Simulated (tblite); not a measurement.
## Molecular dynamics of C5H6ClFO2 (part 1 of 3)

C5H6ClFO2, computed with GFN2-xTB Langevin dynamics, gas phase (tblite 0.8.0).

It belongs to a series of runs on one base structure; here: constitutional isomer.

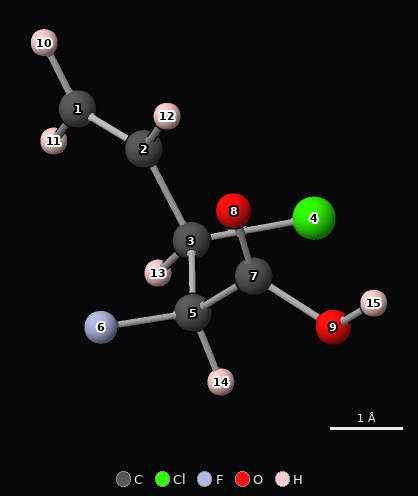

Fig. 1: The input geometry (ball-and-stick view, seen at a tilt; atoms are numbered from 1 in the order of the input). Bond lengths as drawn: C–C 1.32 to 1.54 Å, C–Cl 1.80 Å, C–F 1.37 Å, C–H 1.08 to 1.10 Å, C–O 1.20 to 1.33 Å and H–O 0.97 Å.

Input
```
{"job": {"kind": "md", "xc": "GFN2-xTB", "basis": "xTB", "temperature": 300, "steps": 2000, "every": 50}, "charge": 0, "multiplicity": 1}
C     -2.589425     0.381752     0.113179
C     -1.285404     0.524759    -0.037967
C     -0.436439    -0.489639    -0.726387
Cl     0.140709     0.173452    -2.297719
C      0.815285    -0.871866     0.077267
F      0.425432    -1.304500     1.322060
C      1.765421     0.321948     0.226951
O      1.557190     1.295819     0.888828
O      2.864493     0.130483    -0.495336
H     -3.181750     1.127660     0.612656
H     -3.115407    -0.485372    -0.252034
H     -0.766332     1.395622     0.334006
H     -1.012259    -1.389122    -0.960571
H      1.353992    -1.699090    -0.400109
H      3.460081     0.896083    -0.438046
```

The first line tells a small driver script what to run in tblite; the rest is the geometry in Å.

Run on 1 CPU thread, shared host.

Run as:
```bash
OMP_NUM_THREADS=1 python <driver script> task.json out
```

Output
```
t/fs     T/K      E/eV
    0.0   239.3   -847.65384
   25.0   169.9   -847.37280
   50.0   213.2   -847.22504
   75.0   231.3   -847.22648
  100.0   217.5   -847.18997
  125.0   245.9   -847.28414
  150.0   280.7   -847.27208
  175.0   235.8   -847.18866
  200.0   265.5   -847.18384
  225.0   307.4   -847.23160
  250.0   295.8   -847.23789
  275.0   231.2   -847.16395
  300.0   266.3   -847.17124
  325.0   350.5   -847.24320
  350.0   280.1   -847.00818
  375.0   307.0   -847.24876
  400.0   335.3   -847.27710
  425.0   265.3   -847.11022
  450.0   211.2   -847.06939
  475.0   249.3   -847.11469
  500.0   253.1   -847.16696
  525.0   320.9   -847.06609
  550.0   325.7   -847.00254
  575.0   300.8   -847.04362
  600.0   329.1   -847.03603
  625.0   378.0   -847.10062
  650.0   470.4   -847.18029
  675.0   450.1   -847.01929
  700.0   533.2   -847.15874
  725.0   304.9   -847.01228
  750.0   456.9   -847.05547
  775.0   479.6   -847.31010
  800.0   275.0   -847.18858
  825.0   190.4   -847.16734
  850.0   236.1   -847.16006
  875.0   313.1   -847.16868
  900.0   499.0   -847.20370
  925.0   348.0   -847.13260
  950.0   339.5   -847.05906
  975.0   415.6   -847.13054
 1000.0   495.7   -847.14106
```

Trajectory as extended XYZ (Å, eV, eV/Å), 41 frames, from step=0 to step=40
```
15
Properties=species:S:1:pos:R:3:forces:R:3 step=0 time_fs=0.0 energy=-847.65384 temperature=239.3
C    -2.5894    0.3818    0.1132    0.0015  -0.0008  -0.0030
C    -1.2854    0.5248   -0.0380   -0.0010  -0.0026  -0.0006
C    -0.4364   -0.4896   -0.7264    0.0000  -0.0025   0.0029
Cl    0.1407    0.1735   -2.2977   -0.0015   0.0006   0.0013
C     0.8153   -0.8719    0.0773   -0.0037  -0.0008  -0.0002
F     0.4254   -1.3045    1.3221   -0.0008   0.0020   0.0007
C     1.7654    0.3219    0.2270    0.0002  -0.0052   0.0014
O     1.5572    1.2958    0.8888   -0.0001   0.0024  -0.0019
O     2.8645    0.1305   -0.4953    0.0029  -0.0022  -0.0037
H    -3.1818    1.1277    0.6127    0.0025   0.0011   0.0003
H    -3.1154   -0.4854   -0.2520    0.0003  -0.0004   0.0006
H    -0.7663    1.3956    0.3340   -0.0001   0.0002  -0.0001
H    -1.0123   -1.3891   -0.9606    0.0020   0.0003   0.0024
H     1.3540   -1.6991   -0.4001   -0.0030   0.0043  -0.0046
H     3.4601    0.8961   -0.4380    0.0009   0.0035   0.0046
15
Properties=species:S:1:pos:R:3:forces:R:3 step=1 time_fs=25.0 energy=-847.37280 temperature=169.9
C    -2.6503    0.4234    0.0242   -0.7217  -1.1362   0.1455
C    -1.3538    0.5840   -0.1157    0.8967  -0.3927   0.7616
C    -0.4924   -0.4963   -0.6902    0.8429   0.5221  -0.0571
Cl    0.1955    0.1780   -2.2242   -0.1624  -0.0527  -0.2615
C     0.7878   -0.9033    0.0633    0.4538   0.0939   0.6354
F     0.5104   -1.2958    1.3753   -0.0649  -0.1285  -0.7906
C     1.7862    0.2881    0.2071   -1.9190  -0.0697   0.3135
O     1.5383    1.2191    0.9120    0.3296   0.3659   0.2487
O     2.7935    0.1433   -0.5805    2.1248   0.4798  -0.7890
H    -3.2650    1.1950    0.4308   -0.2064   0.1960   0.1221
H    -3.1569   -0.5546   -0.1658    0.4955   1.1086  -0.1910
H    -0.8125    1.4377    0.3114   -0.3389  -0.2144  -0.5993
H    -1.0290   -1.3910   -0.9576   -0.4381  -0.2540  -0.0870
H     1.3086   -1.7281   -0.4748   -0.3823   0.2380   0.4540
H     3.4653    0.8919   -0.5574   -0.9096  -0.7565   0.0947
15
Properties=species:S:1:pos:R:3:forces:R:3 step=2 time_fs=50.0 energy=-847.22504 temperature=213.2
C    -2.7260    0.4686   -0.0162    0.2980   1.0889   0.5702
C    -1.4144    0.5694   -0.0773    0.3829  -0.6945  -0.8543
C    -0.5107   -0.4770   -0.6811   -0.9867  -0.2732  -0.1896
Cl    0.2126    0.2006   -2.1993   -0.2777   0.0512  -0.0416
C     0.6844   -0.8941    0.1093    1.9146   1.0677   0.5146
F     0.5376   -1.3448    1.4020   -0.6292   0.0782  -0.3822
C     1.6594    0.3465    0.1744   -0.7326  -2.0039   0.4815
O     1.5413    1.2369    0.9324   -0.2302   1.6515   0.7932
O     2.6619    0.1055   -0.6115    0.4345  -0.9282  -1.0426
H    -3.2335    1.3222    0.4035   -0.3294  -0.1059  -0.0539
H    -3.3110   -0.3575   -0.2901   -0.3629  -0.8625  -0.2407
H    -0.9553    1.5125    0.1522    0.3437  -0.0203   0.2795
H    -0.9816   -1.4199   -1.0004   -0.6274   0.4835   0.0734
H     1.2350   -1.6486   -0.4450    0.0821  -0.4739  -0.0091
H     3.3069    0.7955   -0.6816    0.7203   0.9413   0.1016
15
Properties=species:S:1:pos:R:3:forces:R:3 step=3 time_fs=75.0 energy=-847.22648 temperature=231.3
C    -2.7629    0.4701   -0.0107    1.2985   0.7922  -0.1596
C    -1.4363    0.5832   -0.0731   -0.7996  -2.1217  -0.5159
C    -0.5830   -0.5202   -0.6779    0.9537   1.2196   0.3462
Cl    0.1011    0.2623   -2.2136   -0.2990  -0.5760   0.4317
C     0.6745   -0.9276    0.1671    0.6858   1.8820  -0.6958
F     0.4219   -1.4169    1.3890   -0.6389  -0.1578   0.6236
C     1.6857    0.3046    0.2524   -2.3069   0.6406   0.6154
O     1.5116    1.3171    0.8992    0.5090  -1.3750  -0.5982
O     2.5866    0.1076   -0.6639    1.3246   0.4583  -0.1993
H    -3.3189    1.2441    0.4655   -0.3758   0.2276   0.0515
H    -3.2747   -0.2755   -0.5530   -0.4560  -0.7686   0.0331
H    -0.9195    1.4289    0.2714    0.5899   0.6460   0.6142
H    -1.0553   -1.4512   -0.9628   -0.5514   0.1459  -0.1243
H     1.2261   -1.6674   -0.3826    0.2553  -0.7124  -0.3652
H     3.1958    0.8772   -0.7286   -0.1892  -0.3007  -0.0573
15
Properties=species:S:1:pos:R:3:forces:R:3 step=4 time_fs=100.0 energy=-847.18997 temperature=217.5
C    -2.7190    0.5549   -0.0446   -1.0529  -1.3779  -0.6271
C    -1.4105    0.5485    0.0893    0.5482   0.7117  -0.6173
C    -0.5411   -0.4123   -0.6678   -0.0161  -1.5944   1.0939
Cl   -0.0702    0.2783   -2.2345    0.1599   0.0851   0.0553
C     0.6930   -0.9017    0.1645    0.2713   1.3461  -0.6420
F     0.2376   -1.4192    1.3616    0.4759   0.4964  -0.6543
C     1.6140    0.3426    0.2001    0.7440  -1.3185   0.4812
O     1.5328    1.3020    0.8996   -0.2249   0.3640  -0.0310
O     2.6318    0.1389   -0.6755   -0.9445   0.6106   0.6340
H    -3.3066    1.3969    0.3112   -0.0387  -0.6318   0.0137
H    -3.2216   -0.3579   -0.5329    0.5280   1.7534   0.7368
H    -0.9304    1.4150    0.5562    0.0961  -0.5105  -0.1623
H    -1.0342   -1.3801   -0.8751   -0.4925   0.5142  -0.1831
H     1.3139   -1.6288   -0.3729   -0.4586  -0.4002   0.1589
H     3.1095    0.9814   -0.6893    0.4047  -0.0482  -0.2566
15
Properties=species:S:1:pos:R:3:forces:R:3 step=5 time_fs=125.0 energy=-847.28414 temperature=245.9
C    -2.6843    0.5927    0.0626   -1.8865  -0.3856  -0.4787
C    -1.3886    0.5553    0.1288    0.9765   0.0721   1.9399
C    -0.6372   -0.4246   -0.6600    0.8699  -1.1003  -0.5925
Cl   -0.2105    0.2623   -2.2461    0.0983   0.0489  -0.3177
C     0.6502   -0.8579    0.0594    0.5080   0.4448   0.0660
F     0.1825   -1.3319    1.2688    0.6515  -0.2190  -0.1233
C     1.6410    0.3221    0.2541   -0.3485   0.2596  -0.6500
O     1.4548    1.2987    0.9334    0.5043  -0.8811  -0.3797
O     2.6855    0.1560   -0.6039   -1.0556  -0.0262   1.1995
H    -3.2585    1.2085    0.7259   -0.2145   0.1312  -0.1172
H    -3.2222   -0.0423   -0.6619    0.1859   0.6211   0.4364
H    -0.8809    1.0587    0.9904   -0.1841  -0.2139  -1.2546
H    -1.1865   -1.3887   -0.8440    0.0739   0.8929   0.0102
H     1.2415   -1.6157   -0.4993   -0.5864  -0.0369   0.4469
H     3.2955    0.8820   -0.4595    0.4072   0.3926  -0.1852
15
Properties=species:S:1:pos:R:3:forces:R:3 step=6 time_fs=150.0 energy=-847.27208 temperature=280.7
C    -2.7617    0.6351    0.1323   -0.3583   0.3083   0.0301
C    -1.4772    0.4412    0.1915    0.4428  -0.4036  -0.7423
C    -0.7114   -0.4648   -0.6858    0.3501  -1.0287  -0.9429
Cl   -0.3037    0.3009   -2.3220   -0.0173  -0.0491   0.7127
C     0.6160   -0.8871   -0.0168   -0.2122   1.3047   0.1468
F     0.3142   -1.2833    1.2647   -0.0304  -0.7651  -0.1461
C     1.5509    0.3169    0.2132    0.2862  -0.0792   0.8412
O     1.3969    1.1835    1.0304   -0.1832  -0.0581  -0.6729
O     2.6780    0.1103   -0.4478    0.5740   1.0071  -0.7309
H    -3.2717    1.3408    0.7271   -0.2662   0.4535   0.6148
H    -3.3341    0.1363   -0.5733   -1.0490  -0.8339  -1.0898
H    -0.9096    0.9690    0.8770    1.0636   0.9177   1.1798
H    -1.2842   -1.3604   -1.0128    0.1984   0.3916   0.3959
H     1.2326   -1.6027   -0.5649   -0.4438  -0.4460   0.1513
H     3.2601    0.9147   -0.4534   -0.3547  -0.7193   0.2523
15
Properties=species:S:1:pos:R:3:forces:R:3 step=7 time_fs=175.0 energy=-847.18866 temperature=235.8
C    -2.8304    0.6689    0.0437   -0.9569  -0.2299  -0.3030
C    -1.5395    0.4163    0.1769   -0.4415   2.3596   1.2424
C    -0.7530   -0.4545   -0.6589    1.2275  -0.1545  -0.4475
Cl   -0.3399    0.3090   -2.2897    0.0738  -0.0111   0.5178
C     0.5747   -0.8554   -0.0042    0.6150   0.2779  -0.8712
F     0.4621   -1.3595    1.2483   -0.8687  -0.6411   0.7371
C     1.5469    0.2815    0.2488    0.2429   1.5108   0.8560
O     1.3620    1.1342    1.0805    0.0090  -0.2923  -0.3540
O     2.6812    0.1613   -0.4154   -0.2977  -1.3043  -0.9299
H    -3.4396    1.3284    0.6784    0.7563  -0.3466  -0.3638
H    -3.3950    0.1728   -0.7433   -0.0022  -0.0245   0.2461
H    -1.0014    1.0754    0.8770   -0.0086  -0.6773  -0.1489
H    -1.2952   -1.3115   -0.9595   -0.6155  -1.0766  -0.2070
H     1.1217   -1.6055   -0.5740   -0.1145  -0.2679  -0.3996
H     3.4601    0.5662   -0.0537    0.3811   0.8778   0.4257
15
Properties=species:S:1:pos:R:3:forces:R:3 step=8 time_fs=200.0 energy=-847.18384 temperature=265.5
C    -2.9255    0.6484   -0.1114    0.4597  -1.0082  -1.1489
C    -1.6281    0.4327    0.0852   -0.1692   1.3976   2.1697
C    -0.7541   -0.5051   -0.6847    0.9901   0.7410   1.1465
Cl   -0.3469    0.3058   -2.1931    0.2323   0.2715  -0.7856
C     0.6285   -0.8470   -0.0233   -0.6149  -0.7890   0.7167
F     0.4061   -1.4917    1.2164   -0.1123   0.4225  -0.7419
C     1.5671    0.3131    0.3027    0.8276  -1.7395  -2.5803
O     1.3200    1.1234    1.0851   -0.8764   3.0322   2.8764
O     2.7002    0.2832   -0.4096    0.4614   0.1078  -0.5924
H    -3.5355    1.3743    0.3789    0.1508   0.0856   0.3249
H    -3.4238    0.0829   -0.9016   -0.0211   0.2131   0.2043
H    -1.1890    1.0420    0.9513   -0.0725  -1.0147  -1.4456
H    -1.2578   -1.4150   -0.9308   -0.3660  -0.6697  -0.1254
H     1.1590   -1.5847   -0.6132    0.1145  -0.2228  -0.4014
H     3.3155    1.0713   -0.3573   -1.0042  -0.8273   0.3829
15
Properties=species:S:1:pos:R:3:forces:R:3 step=9 time_fs=225.0 energy=-847.23160 temperature=307.4
C    -2.8639    0.5809   -0.3348   -0.1404   0.2118   0.4659
C    -1.6138    0.3951    0.0756   -0.8983  -0.5334  -0.5988
C    -0.6790   -0.5620   -0.6231   -0.8204   1.2721  -0.9456
Cl   -0.3361    0.3297   -2.1580    0.1536  -0.1297  -0.5149
C     0.6649   -0.8531   -0.0659    0.0384  -1.4029   1.9963
F     0.3354   -1.5692    1.1348    0.7196   0.4863  -0.5727
C     1.5300    0.3432    0.2806   -0.4731   1.3545   1.4019
O     1.2996    1.1721    1.1330    0.0411  -0.7890  -0.7582
O     2.5904    0.3552   -0.4849    0.2806  -1.0039  -1.0025
H    -3.4929    1.3735    0.0735    0.3758  -0.3711   0.0567
H    -3.3664   -0.0180   -1.0612    0.0795  -0.2499  -0.4312
H    -1.3006    1.0334    0.8468    0.9885   0.4780   0.7206
H    -1.1819   -1.4849   -0.8793   -0.1868  -0.2542  -0.1498
H     1.2837   -1.5592   -0.6466   -0.3734   0.2022  -0.0756
H     3.2092    1.0760   -0.3998    0.2154   0.7291   0.4079
15
Properties=species:S:1:pos:R:3:forces:R:3 step=10 time_fs=250.0 energy=-847.23789 temperature=295.8
C    -2.8476    0.4485   -0.4831   -0.2028   0.1960  -0.0823
C    -1.6493    0.3655    0.0765   -1.2737  -0.0985  -0.2878
C    -0.7130   -0.4995   -0.6619    0.3197  -0.0726   0.0826
Cl   -0.3131    0.3382   -2.1892    0.4254   0.1653  -0.3567
C     0.5649   -0.8475    0.0282    2.1914  -1.6111  -0.0776
F     0.3979   -1.6575    1.1608   -0.3655   0.8506  -0.4123
C     1.4595    0.3627    0.3247   -0.6369   0.9774   0.8553
O     1.2408    1.2069    1.1752    0.4960  -1.1996  -1.2175
O     2.4688    0.4005   -0.5479    0.4398   1.5709   1.0670
H    -3.6268    1.0353   -0.0719   -0.4511   0.4285   0.3446
H    -3.1037   -0.0150   -1.4319    0.2109  -0.0762   0.3174
H    -1.4213    0.8961    0.9866    0.3491  -0.2070  -0.0943
H    -1.1803   -1.4203   -0.9892   -0.3118  -0.2942   0.0567
H     1.1973   -1.5242   -0.6359   -0.5742   0.6489   0.3245
H     2.9997    1.2424   -0.3402   -0.6162  -1.2783  -0.5195
15
Properties=species:S:1:pos:R:3:forces:R:3 step=11 time_fs=275.0 energy=-847.16395 temperature=231.2
C    -2.9923    0.4471   -0.3966    0.3341   0.3359  -0.3891
C    -1.7346    0.3240    0.0261    0.0961  -0.1041   0.6756
C    -0.7257   -0.5232   -0.6905    0.6579  -1.2993  -0.5853
Cl   -0.2245    0.3143   -2.2787   -0.1675  -0.3476   0.8976
C     0.6441   -0.9469    0.0464   -1.0824   1.0485  -0.7151
F     0.4037   -1.6406    1.1723   -0.6555  -0.2291   0.9520
C     1.4109    0.3695    0.3666   -0.3543  -2.3903  -1.3454
O     1.1641    1.1369    1.2288   -0.0624   0.7054   0.6057
O     2.3680    0.4601   -0.5535   -0.4860  -0.0806   0.4958
H    -3.7033    1.1268    0.0451    0.1722  -0.1347   0.3815
H    -3.3781    0.0274   -1.3257    0.4486  -0.1286   0.2889
H    -1.3924    0.7824    0.9849   -0.2911  -0.2846  -1.0045
H    -1.1758   -1.4947   -1.0546    0.2109   0.9165   0.3500
H     1.2131   -1.6727   -0.5597   -0.0052   0.7111  -0.3112
H     2.7462    1.3003   -0.3559    1.1845   1.2815  -0.2966
15
Properties=species:S:1:pos:R:3:forces:R:3 step=12 time_fs=300.0 energy=-847.17124 temperature=266.3
C    -2.9337    0.4591   -0.3324    0.4182  -0.1517   0.1916
C    -1.6574    0.2404   -0.0232   -1.6027   0.0468  -0.9522
C    -0.7273   -0.5769   -0.8007    0.2272  -2.4047  -0.4058
Cl   -0.0913    0.2965   -2.2168   -0.2089   0.1502  -0.4805
C     0.5648   -0.9330   -0.0230   -0.0155   1.0005  -0.6334
F     0.3815   -1.6663    1.0902   -0.6712  -0.0134   0.9986
C     1.3337    0.3713    0.2967   -0.3498  -0.6277   1.9298
O     1.1143    0.9939    1.3217    0.2269  -0.3467  -1.4342
O     2.3344    0.6280   -0.5253   -0.0031   1.0019   0.7732
H    -3.6311    1.0236    0.2603    0.3358   0.2154   0.1905
H    -3.3807    0.0539   -1.2128   -0.0445  -0.4037  -0.3353
H    -1.1698    0.7201    0.7550    0.3719   0.8236   1.6029
H    -1.1653   -1.5931   -1.1628    0.3348   1.5948   0.3299
H     1.1513   -1.5869   -0.6222    0.8801  -0.3468  -1.0323
H     2.7388    1.4414   -0.1217    0.1008  -0.5385  -0.7427
```

Cost: the tblite run behind this (15 atoms in its input) needed 15 s on one thread of Arm Neoverse V1, with a peak memory of 0.18 GiB. The machine was shared with other jobs.
